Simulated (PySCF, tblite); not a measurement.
**C3H7AsBN: geometry, infrared bands and NMR shifts**

What infrared bands and NMR shifts should C3H7AsBN (`C#CCNB[AsH2]`) show?

Computed with tblite 0.8.0 and PySCF 2.14.0, with density-fitted response routines of our own, on a single molecule in the gas phase. Atoms are numbered from 0 throughout.

### 1 The molecule as given

13 atoms, charge 0, multiplicity 1; geometry from: force field or distance geometry start.

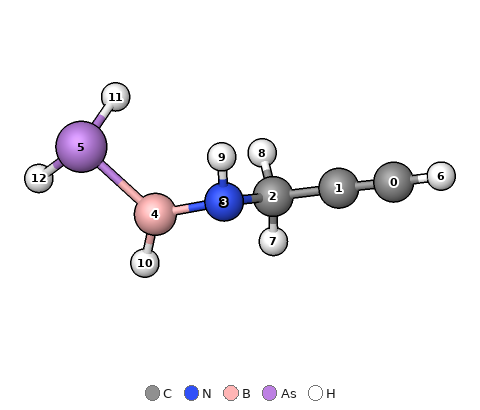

As it starts; carbon grey, nitrogen blue, boron pink, arsenic purple, hydrogen white, atoms numbered.

### 2 Relaxing the molecule with GFN2-xTB

Job settings and geometry (Å):

```
{"job": {"kind": "relax", "xc": "GFN2-xTB", "basis": "xTB"}, "charge": 0, "multiplicity": 1}
C      3.333800     0.758700     0.275900
C      2.199600     0.431800    -0.025400
C      0.850400     0.017400    -0.368400
N      0.137100    -0.436700     0.817200
B     -1.257800    -0.946400     0.451500
As    -2.929900    -0.006300     1.151200
H      4.309700     1.058200     0.529900
H      0.921700    -0.791000    -1.120000
H      0.322500     0.889900    -0.824000
H      0.003500     0.372400     1.470200
H     -1.377400    -1.880800    -0.271700
H     -2.673800     1.238100     0.247000
H     -3.843800    -0.704800     0.105900
```

Run with:

```sh
OMP_NUM_THREADS=1 python probes_run.py task.json out
```

The driver reads the jobs from task.json and runs them one after another.

What it wrote:

```text
step      E/eV     max force
  0    -446.66309    3.556
  1    -446.75326    6.662
  2    -446.96367    2.189
  3    -447.04007    1.069
  4    -447.09514    0.795
  5    -447.14982    0.627
  6    -447.18167    0.629
  7    -447.21370    0.531
  8    -447.23476    0.375
  9    -447.25202    0.312
 10    -447.26671    0.317
 11    -447.28176    0.338
 12    -447.29834    0.350
 13    -447.31638    0.346
 14    -447.33493    0.339
 15    -447.35420    0.339
 16    -447.37506    0.398
 17    -447.39850    0.452
 18    -447.42191    0.476
 19    -447.44366    0.470
 20    -447.46615    0.392
 21    -447.48918    0.403
 22    -447.51383    0.593
 23    -447.54363    0.628
 24    -447.57020    0.436
 25    -447.58387    0.296
 26    -447.59498    0.285
 27    -447.60367    0.270
 28    -447.60831    0.281
 29    -447.61394    0.175
 30    -447.61749    0.106
 31    -447.62068    0.138
 32    -447.62466    0.155
 33    -447.62765    0.117
 34    -447.62920    0.086
 35    -447.63035    0.102
 36    -447.63160    0.118
 37    -447.63298    0.117
 38    -447.63469    0.120
 39    -447.63703    0.149
 40    -447.64023    0.160
 41    -447.64390    0.187
 42    -447.64706    0.182
 43    -447.64951    0.146
 44    -447.65205    0.147
 45    -447.65512    0.166
 46    -447.65882    0.209
 47    -447.66294    0.191
 48    -447.66707    0.142
 49    -447.67075    0.183
 50    -447.67416    0.183
 51    -447.67664    0.411
 52    -447.68043    0.182
 53    -447.68263    0.091
 54    -447.68402    0.077
 55    -447.68486    0.079
 56    -447.68603    0.092
 57    -447.68699    0.072
 58    -447.68777    0.076
 59    -447.68841    0.094
 60    -447.68922    0.128
 61    -447.69025    0.160
 62    -447.69140    0.116
 63    -447.69236    0.125
 64    -447.69306    0.100
 65    -447.69375    0.115
 66    -447.69457    0.117
 67    -447.69546    0.088
 68    -447.69612    0.059
 69    -447.69644    0.061
 70    -447.69663    0.052
 71    -447.69687    0.053
 72    -447.69720    0.068
 73    -447.69758    0.055
 74    -447.69793    0.058
 75    -447.69826    0.061
 76    -447.69865    0.059
 77    -447.69919    0.069
 78    -447.69977    0.051
 79    -447.70016    0.049
 80    -447.70037    0.045
 81    -447.70052    0.041
 82    -447.70077    0.051
 83    -447.70116    0.066
 84    -447.70161    0.057
 85    -447.70197    0.047
 86    -447.70223    0.045
 87    -447.70245    0.064
 88    -447.70264    0.060
 89    -447.70276    0.045
 90    -447.70284    0.026
 91    -447.70291    0.020
 92    -447.70297    0.021
 93    -447.70302    0.019
 94    -447.70306    0.017
 95    -447.70309    0.014
 96    -447.70312    0.011
 97    -447.70315    0.011
 98    -447.70316    0.012
 99    -447.70317    0.014
100    -447.70318    0.014
101    -447.70319    0.012
102    -447.70320    0.010
103    -447.70321    0.009
```

The steps of the relaxation: (not every step is listed)

| step | energy from step 0 (eV) | largest force (eV/Å) |
| --- | --- | --- |
| 0 | 0.0000 | 3.5555 |
| 1 | -0.0902 | 6.6616 |
| 2 | -0.3006 | 2.1893 |
| 3 | -0.3770 | 1.0695 |
| 4 | -0.4321 | 0.7951 |
| 5 | -0.4867 | 0.6272 |
| 6 | -0.5186 | 0.6289 |
| 7 | -0.5506 | 0.5314 |
| 8 | -0.5717 | 0.3747 |
| 17 | -0.7354 | 0.4521 |
| 26 | -0.9319 | 0.2854 |
| 35 | -0.9673 | 0.1025 |
| 44 | -0.9890 | 0.1471 |
| 53 | -1.0195 | 0.0913 |
| 62 | -1.0283 | 0.1155 |
| 71 | -1.0338 | 0.0527 |
| 80 | -1.0373 | 0.0446 |
| 89 | -1.0397 | 0.0451 |
| 98 | -1.0401 | 0.0118 |
| 99 | -1.0401 | 0.0144 |
| 100 | -1.0401 | 0.0143 |
| 101 | -1.0401 | 0.0124 |
| 102 | -1.0401 | 0.0105 |
| 103 | -1.0401 | 0.0089 |

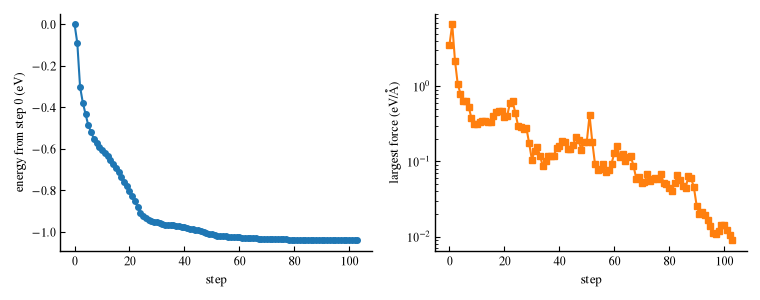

Energy and force, step by step.

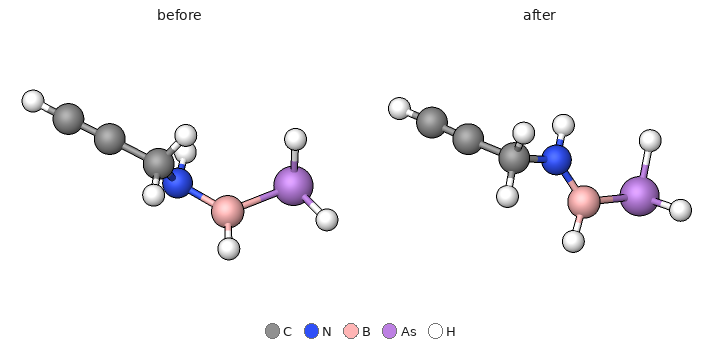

Before and after, at one scale.

Close pairs (by a distance rule), those that changed most:

| bond | before (Å) | after (Å) | change (Å) |
| --- | --- | --- | --- |
| N3–B4 | 1.529 | 1.377 | -0.152 |
| As5–H12 | 1.554 | 1.505 | -0.050 |
| As5–H11 | 1.559 | 1.512 | -0.047 |
| N3–H9 | 1.048 | 1.013 | -0.036 |
| C0–C1 | 1.218 | 1.197 | -0.022 |
| B4–As5 | 2.042 | 2.021 | -0.020 |
| C2–H8 | 1.117 | 1.100 | -0.017 |
| C2–H7 | 1.106 | 1.094 | -0.012 |

The end geometry stands in the next job.

### 3 Harmonic vibrations with GFN2-xTB

Job settings and geometry (Å):

```
{"job": {"kind": "ir", "xc": "GFN2-xTB", "basis": "xTB"}, "charge": 0, "multiplicity": 1}
C      3.090467     0.556357     0.714499
C      2.147096     0.310619     0.020408
C      0.949659     0.050625    -0.761599
N     -0.248336     0.161466     0.053956
B     -1.186067    -0.815304     0.305489
As    -2.746987    -0.460961     1.540075
H      3.937618     0.754918     1.300626
H      0.997075    -0.960815    -1.175501
H      0.909918     0.768659    -1.594146
H     -0.321309     1.075754     0.483394
H     -1.033317    -1.868040    -0.199542
H     -2.744828     1.034711     1.318412
H     -3.755376    -0.607502     0.433097
```

What it wrote:

```text
mode    cm-1     km/mol
  1      53.5      1.05
  2      80.6      0.27
  3     121.9      0.34
  4     175.0      0.94
  5     208.0      1.20
  6     274.3      0.20
  7     296.1      0.63
  8     471.2     17.26
  9     557.6     51.59
 10     580.6     34.41
 11     642.1     21.81
 12     675.0     34.74
 13     688.7     46.87
 14     732.2     26.19
 15     807.7      6.28
 16     942.7      7.91
 17     973.0      1.21
 18    1006.9    204.99
 19    1046.3     28.57
 20    1048.5     23.44
 21    1173.5     33.26
 22    1268.4      8.75
 23    1316.9      2.82
 24    1432.2     13.89
 25    1454.3    159.48
 26    1838.0    854.65
 27    1885.0    805.11
 28    2288.6      9.05
 29    2564.0    180.88
 30    2870.7     46.65
 31    2958.4     19.64
 32    3389.8      7.40
 33    3395.2      4.83
```

Which atoms move in the most intense modes:

| cm⁻¹ | km/mol | atoms |
| --- | --- | --- |
| 558 | 51.6 | H11 24 %, B4 22 %, H10 16 %, N3 11 % |
| 689 | 46.9 | H12 38 %, H9 31 %, B4 14 %, N3 11 % |
| 1007 | 205.0 | H11 49 %, H12 48 % |
| 1454 | 159.5 | N3 45 %, B4 27 %, H9 13 % |
| 1838 | 854.6 | H11 99 % |
| 1885 | 805.1 | H12 99 % |
| 2564 | 180.9 | H10 92 % |
| 2871 | 46.6 | H8 93 % |

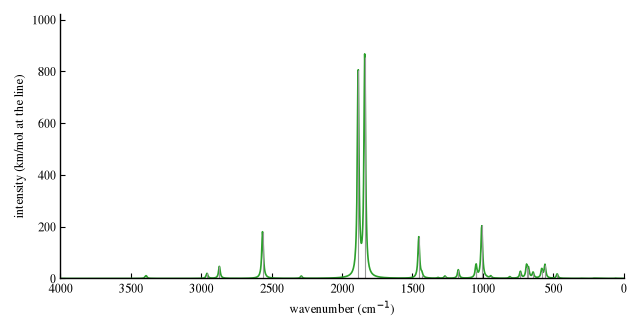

The infrared spectrum from these modes, unscaled. Lines are broadened to a width of 14 cm⁻¹ (Lorentzian).

### 4 NMR shieldings: PBE0/pcSseg-1

Same as in step 3 but for these lines:

```diff
@@ -1,2 +1,2 @@
-{"job": {"kind": "ir", "xc": "GFN2-xTB", "basis": "xTB"}, "charge": 0, "multiplicity": 1}
+{"job": {"kind": "nmr", "xc": "PBE0", "basis": "pcSseg-1"}, "charge": 0, "multiplicity": 1}
 C      3.090467     0.556357     0.714499
```

With the program's defaults for keys left out, this is: GIAO PBE0/pcSseg-1 NMR shielding, non-relativistic, gas phase.

What it wrote:

```text
coarse grid: 50480 points
cycle   1  E = -2433.1338247897  dE = -1.714e-01  |g| = 7.572e-01  |ddm| = 3.418e+00
cycle   2  E = -2433.1432194593  dE = -9.395e-03  |g| = 5.618e-01  |ddm| = 8.866e-01
cycle   3  E = -2433.1802753970  dE = -3.706e-02  |g| = 1.466e-01  |ddm| = 4.569e-01
cycle   4  E = -2433.1836378777  dE = -3.362e-03  |g| = 7.709e-02  |ddm| = 1.442e-01
cycle   5  E = -2433.1849917413  dE = -1.354e-03  |g| = 1.656e-02  |ddm| = 5.682e-02
cycle   6  E = -2433.1850562311  dE = -6.449e-05  |g| = 4.635e-03  |ddm| = 1.627e-02
cycle   7  E = -2433.1850608941  dE = -4.663e-06  |g| = 9.832e-04  |ddm| = 4.047e-03
final grid: 106504 points
cycle   8  E = -2433.1850553535  dE =  1.024e-07  |g| = 1.286e-03  |ddm| = 2.478e-03
cycle   9  E = -2433.1850549641  dE =  3.894e-07  |g| = 1.861e-03  |ddm| = 2.386e-03
cycle  10  E = -2433.1850557227  dE = -7.586e-07  |g| = 2.511e-04  |ddm| = 1.336e-03
cycle  11  E = -2433.1850557376  dE = -1.498e-08  |g| = 4.493e-05  |ddm| = 2.053e-04
cycle  12  E = -2433.1850557381  dE = -4.661e-10  |g| = 1.469e-05  |ddm| = 4.281e-05
converged SCF energy = -2433.1850557381

GIAO shielding tensors (ppm)
atom      isotropic    diamagn.    paramagn.     s11        s22        s33       span
  0 C      106.363     255.797    -149.434     36.788     42.006    240.295    203.507
  1 C      100.311     264.183    -163.873     -1.796      4.825    297.902    299.697
  2 C      142.626     241.380     -98.753    123.338    131.035    173.506     50.167
  3 N      111.590     322.519    -210.930      3.185    141.690    189.894    186.709
  4 B       53.268     194.392    -141.124      3.313     45.638    110.854    107.540
  5 As    1865.560    2878.216   -1012.656   1698.170   1891.630   2006.880    308.710
  6 H       29.847      33.306      -3.459     25.031     25.113     39.397     14.366
  7 H       27.624      27.267       0.357     23.368     28.200     31.303      7.935
  8 H       27.413      26.454       0.959     22.135     27.383     32.722     10.587
  9 H       26.782      33.739      -6.957     20.209     28.741     31.394     11.185
 10 H       25.907      30.476      -4.569     23.059     25.329     29.332      6.273
 11 H       29.785      30.223      -0.438     22.624     25.904     40.827     18.203
 12 H       29.420      28.942       0.478     22.877     23.995     41.387     18.510
```

It took 45 s on 1 thread of Intel Xeon at 2.50GHz, shared host; peak memory 0.69 GiB.

The references, computed at this level on geometries of the same kind, shield at (ppm): ¹H TMS 31.72, ¹³C TMS 186.9, ¹⁵N NH3 267.7, ¹¹B BF3·OEt2 100.1, ⁷⁵As AsH3 1989. Their shielding less the atom's gives the shift. The references are single molecules in the gas phase, so shifts against H2O, NH3, PH3, H3PO4 or CFCl3 are not on the usual liquid scales and can be off by tens of ppm. Shifts against hydride references such as AlH4− lie on their own scale. Atoms listed in one row are averaged.

| atoms | environment | σ (ppm) | δ (ppm) |
| --- | --- | --- | --- |
| C1 | alkyne carbon | 100.3 | 86.6 |
| C0 | terminal alkyne carbon | 106.4 | 80.6 |
| C2 | propargylic sp3 CH2 bonded to N | 142.6 | 44.3 |
| H10 | hydrogen on a boron bonded to As, N | 25.91 | 5.81 |
| H9 | hydrogen on a nitrogen bonded to C, B | 26.78 | 4.94 |
| H7, H8 | hydrogen on a propargylic sp3 CH2 bonded to N | 27.52 | 4.20 |
| H11, H12 | hydrogen on an arsenic bonded to B | 29.60 | 2.11 |
| H6 | hydrogen on a terminal alkyne carbon | 29.85 | 1.87 |
| N3 | nitrogen bonded to C, B, H | 111.6 | 156.1 |
| B4 | boron bonded to As, N, H | 53.3 | 46.8 |
| As5 | arsenic bonded to B, 2 H | 1866 | 123 |

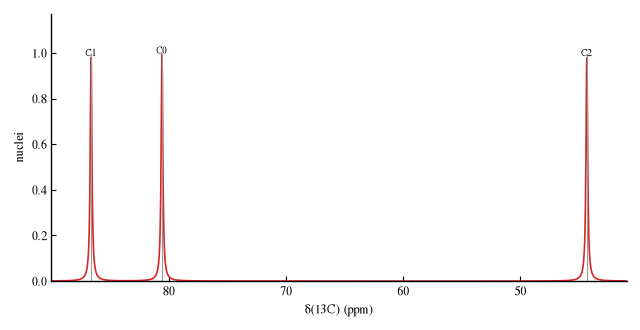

¹³C lines at the computed shifts, without couplings. Lines are broadened to a width of 0.17 ppm (Lorentzian).

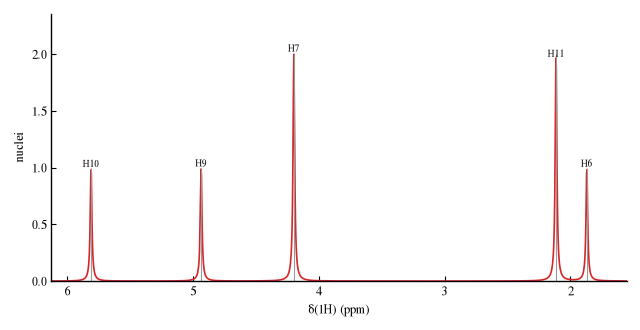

¹H lines at the computed shifts, without couplings. Lines are broadened to a width of 0.02 ppm (Lorentzian).

The run also stored atomic charges by several schemes (e):

| atoms | Mulliken | IAO | Hirshfeld | ESP fit |
| --- | --- | --- | --- | --- |
| C0 | -0.32 | -0.23 | -0.11 | -0.54 |
| C1 | 0.10 | -0.04 | -0.05 | 0.18 |
| C2 | 0.07 | -0.16 | 0.01 | -0.22 |
| N3 | -0.48 | -0.34 | -0.16 | -0.43 |
| B4 | 0.26 | -0.08 | 0.07 | 0.26 |
| As5 | -0.29 | 0.08 | 0.03 | -0.23 |

Mulliken charges:

C0 -0.32; C1 0.10; C2 0.07; N3 -0.48; B4 0.26; As5 -0.29; H6 0.05; H7 0.16; H8 0.16; H9 0.20; H10 0.01; H11 0.03; H12 0.05

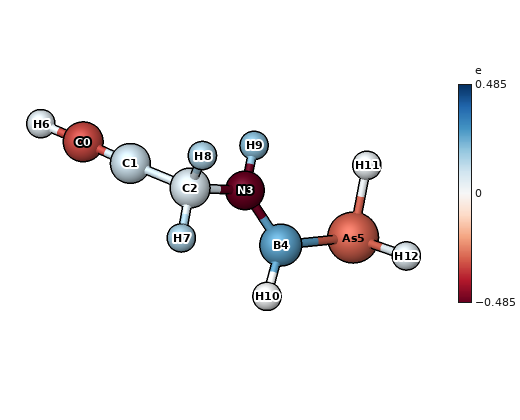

Mulliken charges, as colours on the atoms.

Mayer bond orders: C0–C1 2.58, C1–C2 1.06, C2–N3 0.97, N3–B4 1.36, B4–As5 0.98.

### 5 Outcome

| quantity | value |
| --- | --- |
| strongest single infrared mode (GFN2-xTB) | 1838 cm⁻¹, 855 km/mol |
| zero-point energy (GFN2-xTB) | 56.1 kcal/mol |
| ¹³C shifts against TMS (PBE0/pcSseg-1) | 86.6, 80.6, 44.3 ppm |
| ¹H shifts against TMS (PBE0/pcSseg-1, means over atoms taken as alike) | 5.81, 4.94, 4.20, 2.11, 1.87 ppm |
| ¹⁵N shifts against NH3 (PBE0/pcSseg-1) | 156.1 ppm |
| ¹¹B shifts against BF3·OEt2 (PBE0/pcSseg-1) | 46.8 ppm |
| ⁷⁵As shifts against AsH3 (PBE0/pcSseg-1) | 123 ppm |

**Reading.** The optimisation took 103 steps and gained 1.040 eV; among the close pairs (by a distance rule), N3–B4 changed most, from 1.529 to 1.377 Å. No mode is imaginary among the 33: a minimum at this level. The strongest single mode, at 1838 cm⁻¹, moves mainly H11. Unscaled tight-binding wavenumbers are off by several per cent, some by more. Its intensities can rank the bands wrongly. Spin-orbit coupling is left out, which matters for shieldings and couplings at and beside the heavy atoms.
